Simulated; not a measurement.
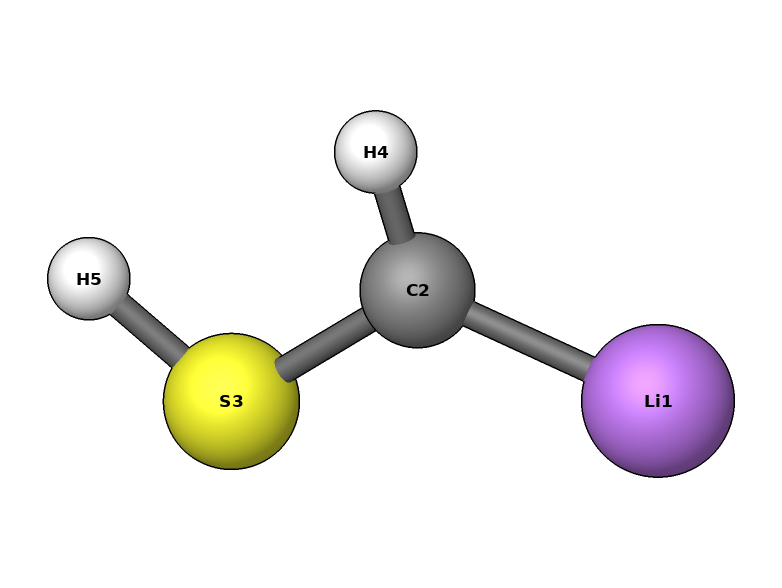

The questions are on Mulliken charges. The species is neutral and a spin doublet. The geometry was computed by an optimisation with PBE0-D4/def2-TZVP. No frequency run is at hand to confirm it as a minimum. Properties computed with UKS PBE0-D4/def2-TZVP.

List the Mulliken charges.

```
atom  value (e)
 Li1       0.76
  C2      −0.82
  S3      −0.18
  H4       0.12
  H5       0.12
```

Mulliken values depend strongly on the basis set and can even reverse the polarity of a bond.

Run time: the PBE0-D4/def2-TZVP relaxation behind this (5 atoms in its input) took 13 s (wall time) on 2 threads of Arm Neoverse V2. The host was shared, so the time is rough. The program was a development build.
